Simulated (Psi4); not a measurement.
**Run report: SiH3 (charge +1), single-point calculation (part 2 of 2)**

SiH3, charge +1, SMILES [SiH3+]; DLPNO-CCSD(T)/6-31G**, RHF (Psi4 1.11). The geometry comes from this level: PBE0-D4/def2-TZVP.

Geometry of the input (Å):
```
Si -0.0000  -0.0000  0.0000
H  0.6869  0.6754  1.1130
H  -0.1184  -1.4672  -0.0099
H  -0.5685  0.7917  -1.1031
```

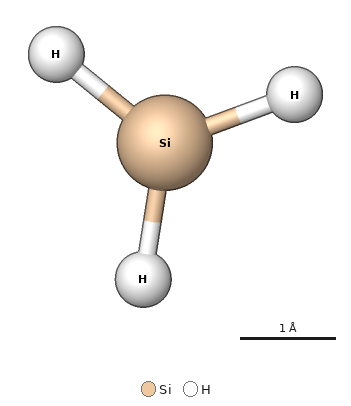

Fig. 1: The structure (ball-and-stick view, seen on its broad side).

### Output, continued
```
    Storing transformed LMO/LMO, LMO/PAO, and PAO/PAO integrals in sparse format.
    Required memory: 0.001 GiB (0.00 % reduction from dense format)

  ==> Transforming 3-Index Integrals to LMO/PAO basis <==

  ==> Determining Strong and Weak Pairs (Refined Prescreening Step) <==

  ==> Forming Pair Natural Orbitals (for LMP2) <==

    Natural Orbitals per Local MO pair:
      Avg:  26 NOs
      Min:  26 NOs
      Max:  26 NOs

      Avg Occ Number Tol: 2.479e-08
      Min Occ Number Tol: 9.806e-09
      Max Occ Number Tol: 3.229e-08

      Avg Trace Sum: 1.000000
      Min Trace Sum: 1.000000
      Max Trace Sum: 1.000000

      Avg Energy Ratio: 1.000000
      Min Energy Ratio: 1.000000
      Max Energy Ratio: 1.000000

    PNO truncation energy = -0.000000000000

  ==> PNO-LMP2 Memory Estimate <==

    (q | i a) [AUX, LMO, PAO]  :    0.000 [GB]
    X^{PNO}_{u_{ij} a_{ij}}    :    0.000 [GB]
    (i a_{ij} | j b_{ij})      :    0.000 [GB]
    T_{ij}^{a_{ij} b_{ij}}     :    0.000 [GB]
    U_{ij}^{a_{ij} b_{ij}}     :    0.000 [GB]
    PNO overlaps               :    0.000 [GB]
    Total Memory Required      :    0.000 [GB]
    Total Memory Given         :    1.600 [GB]

  ==> Iterative Local MP2 with Pair Natural Orbitals (PNOs) <==

    E_CONVERGENCE = 1.00e-08
    R_CONVERGENCE = 1.00e-08

                         Corr. Energy    Delta E     Max R     Time (s)
  @PNO-LMP2 iter   1:  -0.079093962135 -7.909e-02  4.219e-04        0
  @PNO-LMP2 iter   2:  -0.079490396869 -3.964e-04  6.300e-05        0
  @PNO-LMP2 iter   3:  -0.079493463532 -3.067e-06  6.174e-06        0
  @PNO-LMP2 iter   4:  -0.079494300659 -8.371e-07  5.220e-07        0
  @PNO-LMP2 iter   5:  -0.079494336327 -3.567e-08  3.306e-08        0
  @PNO-LMP2 iter   6:  -0.079494338223 -1.896e-09  2.808e-09        0

  ==> Final Strong and Weak Pairs <==

    Weak Pairs                      = 0
    Strong Pairs                    = 9
    Strong Pairs / Total Pairs      = (100.00 %)

  Total DLPNO-MP2 Correlation Energy:  -0.079494338223
    MP2 Correlation Energy:            -0.079494338223
    Semicanonical MP2 Correction:       0.000000000000
    Dipole Correction:                  0.000000000000
    PNO Truncation Correction:         -0.000000000000

  @Total DLPNO-MP2 Energy: -290.413157509886

   * WARNING: This answer will likely vary from one obtained by a energy('dlpno-mp2') call
                due to lack of a semi-canonical MP2 prescreening step in DLPNO-MP2, as well
                as slightly tighter cutoffs utilized to increase accuracy in the context of CC!!!

    Auxiliary BFs per Local MO:
      Average =  118 AUX BFs (4 atoms)
      Min     =  118 AUX BFs (4 atoms)
      Max     =  118 AUX BFs (4 atoms)

    Projected AOs per Local MO:
      Average =   34 PAOs (4 atoms)
      Min     =   34 PAOs (4 atoms)
      Max     =   34 PAOs (4 atoms)

    Local MOs per Local MO:
      Average =    3 LMOs
      Min     =    3 LMOs
      Max     =    3 LMOs

  ==> Merging LMO Domains into LMO Pair Domains <==

    Auxiliary BFs per Local MO pair:
      Average =  118 AUX BFs (4 atoms)
      Min     =  118 AUX BFs (4 atoms)
      Max     =  118 AUX BFs (4 atoms)

    Local MOs per Local MO pair:
      Average =    3 LMOs
      Min     =    3 LMOs
      Max     =    3 LMOs

    Projected AOs per Local MO pair:
      Average =   34 PAOs (4 atoms)
      Min     =   34 PAOs (4 atoms)
      Max     =   34 PAOs (4 atoms)

  ==> Forming Pair Natural Orbitals (for LCCSD) <==

    Natural Orbitals per Local MO pair:
      Avg:  22 NOs
      Min:  20 NOs
      Max:  26 NOs

      Avg Occ Number Tol: 6.205e-07
      Min Occ Number Tol: 1.378e-08
      Max Occ Number Tol: 9.239e-07

      Avg Trace Sum: 0.999699
      Min Trace Sum: 0.999548
      Max Trace Sum: 1.000000

      Avg Energy Ratio: 0.999267
      Min Energy Ratio: 0.998900
      Max Energy Ratio: 1.000000

    LMP2 Weak Pair energy = 0.000000000000
    PNO truncation energy = -0.000015202023

  ==> Transforming 3-Index Integrals to LMO/LMO basis <==

  ==> Transforming 3-Index Integrals to PAO/PAO basis <==

    * PAO/PAO Integral Memory After Screening: 0.001 [GiB]

  ==> DLPNO-CCSD Memory Requirements <==

    *** Common Quantities ***
    (q | i j) [AUX, LMO]          :    0.000 [GB]
    (q | i a) [AUX, LMO, PAO]     :    0.000 [GB]
    (q | a b) [AUX, PAO]          :    0.001 [GB]
    (k_{ij}, l_{ij})-like         :    0.000 [GB]
    (k_{ij}, c_{ij})-like         :    0.000 [GB]
    (a_{ij}, b_{ij})-like         :    0.000 [GB]
    (a_{ij}, c_{kj})-like         :    0.000 [GB]
    (i a_{ij} | b_{ij}, c_{ij})   :    0.001 [GB]
    (Q_{ij} | k_{ij} i)           :    0.000 [GB]
    (Q_{ij} | a_{ij} i)           :    0.000 [GB]
    (Q_{ij} | m_{ij} a_{ij})      :    0.000 [GB]
    (Q_{ij} | a_{ij} b_{ij})      :    0.003 [GB]

    *** Maximum ERI buffer space of 0.002 [GB] per pair, over 1 threads...

    Buffer Space for ERIs         :    0.002 [GB]
    Total Memory Required (ERIs)  :    0.007 [GB]

    *** Quantities for LCCSD Iterations ***
    PNO overlaps                  :    0.000 [GB]

    *** Maximum CCSD buffer space of 0.001 [GB] per pair, over 1 threads...

    Buffer Space for Iterations   :    0.001 [GB]
    Total Memory Required (LCCSD) :    0.007 [GB]

    Total Memory Given            :    1.600 [GB]

    Using high memory PNO overlap algorithm...

    Storing (Q_{ij}|m_{ij} a_{ij}) integrals in RAM...

    Storing (Q_{ij}|a_{ij} b_{ij}) integrals in RAM...

    Computing integrals in the PNO basis from PAO integrals...

    Integral Computation Complete!!! Time Elapsed:    0 seconds

  ==> Local CCSD <==

    E_CONVERGENCE = 1.00e-06
    R_CONVERGENCE = 1.00e-06

                      Corr. Energy    Delta E     Max R1     Max R2     Time (s)
  @LCCSD iter   1:  -0.095122060260 -9.512e-02  1.943e-03  2.068e-03        0
  @LCCSD iter   2:  -0.100500643337 -5.379e-03  7.591e-04  6.171e-04        0
  @LCCSD iter   3:  -0.101056021789 -5.554e-04  1.779e-04  1.140e-04        0
  @LCCSD iter   4:  -0.101145226085 -8.920e-05  4.004e-05  2.703e-05        0
  @LCCSD iter   5:  -0.101161335623 -1.611e-05  1.231e-05  7.599e-06        0
  @LCCSD iter   6:  -0.101162943771 -1.608e-06  2.164e-06  1.958e-06        0
  @LCCSD iter   7:  -0.101162776716  1.671e-07  6.414e-07  5.343e-07        0

  T1 Diagnostic: 0.00858025

  Total DLPNO-CCSD Correlation Energy:  -0.101177978739
    CCSD Correlation Energy:            -0.101162776716
    Weak Pair Contribution:              0.000000000000
    Semicanonical MP2 Correction:        0.000000000000
    Dipole Pair Correction:              0.000000000000
    PNO Truncation Correction:          -0.000015202023

  @Total DLPNO-CCSD Energy: -290.434841150402
    *** Wow, that was fast! A thousand hallelujahs!!!

   --------------------------------------------
                    DLPNO-CCSD(T)
   --------------------------------------------

  DLPNO convergence set to NORMAL.

  Detailed DLPNO thresholds and cutoffs:
    ALGORITHM    = ITERATIVE (T)
    T_CUT_TNO (T0)             = 1.000e-09
    T_CUT_DO_TRIPLES (T0)      = 1.000e-02
    T_CUT_MKN_TRIPLES (T0)     = 1.000e-02
    T_CUT_TRIPLES_WEAK (T0)    = 1.000e-08
    T_CUT_TNO_PRE (T0)         = 1.000e-07
    T_CUT_DO_TRIPLES_PRE (T0)  = 2.000e-02
    T_CUT_MKN_TRIPLES_PRE (T0) = 1.000e-01
    T_CUT_TNO_STRONG (T)       = 1.000e-08
    T_CUT_TNO_WEAK (T)         = 1.000e-07
    F_CUT_T (T)                = 1.000e-03
    T_CUT_ITER (T)             = 1.000e-05
    MIN_TNOS                   =      9
    TRIPLES_MAX_WEAK_PAIRS     =      1

   Starting Triplet Prescreening...
     T_CUT_TNO set to 1.000e-07
     T_CUT_DO  set to 2.000e-02
     T_CUT_MKN set to 1.000e-01

    Number of (Unique) Local MO triplets: 7
    Max Number of Possible (Unique) LMO Triplets: 7 (Ratio: 1.0000)
    Natural Orbitals per Local MO triplet:
      Avg:  22 NOs
      Min:  22 NOs
      Max:  25 NOs

    (Relavent) Semicanonical LCCSD(T0) Computation Complete!!! Time Elapsed:    0 seconds

   Continuing computation with surviving triplets...
     Eliminated all triples with energy less than 1.000e-08 Eh...

    * Energy Contribution From Screened Triplets: 0.000000000000

     T_CUT_TNO (re)set to 1.000e-09
     T_CUT_DO  (re)set to 1.000e-02
     T_CUT_MKN (re)set to 1.000e-02

    Number of (Unique) Local MO triplets: 7
    Max Number of Possible (Unique) LMO Triplets: 7 (Ratio: 1.0000)
    Natural Orbitals per Local MO triplet:
      Avg:  26 NOs
      Min:  26 NOs
      Max:  26 NOs

    (Relavent) Semicanonical LCCSD(T0) Computation Complete!!! Time Elapsed:    0 seconds

    DLPNO-CCSD(T0) Correlation Energy:  -0.102577098518
    * DLPNO-CCSD Contribution:          -0.101162776716
    * DLPNO-(T0) Contribution:          -0.001414321801
    * Screened Triplets Contribution:    0.000000000000

  ==> Computing Full Iterative (T) <==

  ==> Sorting Triplets <==

    Number of Strong Triplets:      6, Total Triplets:      7, Ratio: 0.8571

     T_CUT_TNO (re)set to 1.000e-08 for strong triples
     T_CUT_TNO (re)set to 1.000e-07 for weak triples

    Number of (Unique) Local MO triplets: 7
    Max Number of Possible (Unique) LMO Triplets: 7 (Ratio: 1.0000)
    Natural Orbitals per Local MO triplet:
      Avg:  25 NOs
      Min:  25 NOs
      Max:  26 NOs

  ==> DLPNO-(T) Memory Requirements <==

    (q | i j) integrals    : 0.000 [GB]
    (q | i a) integrals    : 0.000 [GB]
    (q | a b) integrals    : 0.001 [GB]
    W_{ijk}^{abc}          : 0.001 [GB]
    V_{ijk}^{abc}          : 0.001 [GB]
    T_{ijk}^{abc}          : 0.001 [GB]
    Total Memory Required  : 0.004 [GB]
    Total Memory Given     : 1.600 [GB]

    Storing all X_{ijk}^{abc} quantities in RAM...

    (Relavent) Semicanonical LCCSD(T0) Computation Complete!!! Time Elapsed:    0 seconds

  ==> Local CCSD(T) <==

    E_CONVERGENCE = 1.00e-06
    R_CONVERGENCE = 1.00e-06

                         Corr. Energy    Delta E     Max R     Time (s)
  @LCCSD(T) iter   1:  -0.001418266787 -1.418e-03  1.177e-05        0
  @LCCSD(T) iter   2:  -0.001419166188 -8.994e-07  9.092e-07        0

    DLPNO-CCSD(T0) energy at looser tolerance:  -0.001413182037
    DLPNO-CCSD(T)  energy at looser tolerance:  -0.001419166188
    * Net Iterative (T) contribution:           -0.000005984152

  Total DLPNO-CCSD(T) Correlation Energy:  -0.102598284692
    DLPNO-CCSD Contribution:               -0.101177978739
    DLPNO-(T) Contribution:                -0.001420305953
    Screened Triplets Contribution:         0.000000000000

  @Total DLPNO-CCSD(T) Energy: -290.436261456355

	total time  =          0 seconds =       0.00 minutes

    Psi4 run time: 0:00:03.00
```

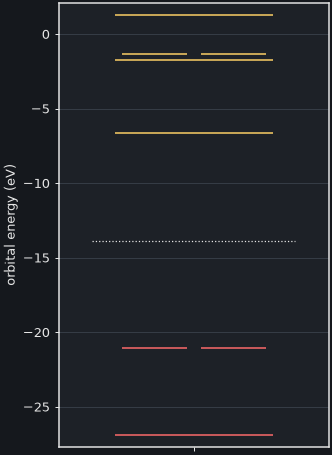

Fig. 2: Orbital energies near the frontier (SCF reference); the dotted line parts filled from empty levels, and levels within 0.02 eV of each other stand side by side. Highest filled −21.08 eV, lowest empty −6.66 eV, 14.42 eV apart.

### Summary

| quantity | value |
| --- | --- |
| outcome | converged |
| total energy | −290.436261 hartree |
| SCF energy | −290.333663 hartree |
| MP2 energy | −290.413158 hartree |
| CCSD energy | −290.434841 hartree |
| correlation energy | −0.102598 hartree |
| (T) correction | −0.001420 hartree |
| basis functions | 34 |
| T1 diagnostic | 0.009 |
| HOMO of the SCF reference | −21.08 eV |
| LUMO of the SCF reference | −6.66 eV |
| hardware | 1 thread of Intel Xeon @ 2.90GHz (Ice Lake), 12 GiB of memory available, shared host |
| wall time | 4.8 s |
| peak memory | 0.19 GiB |

### Notes

Settings noted for this run: soscf set to true; screening set to csam; df_scf_guess set to false.
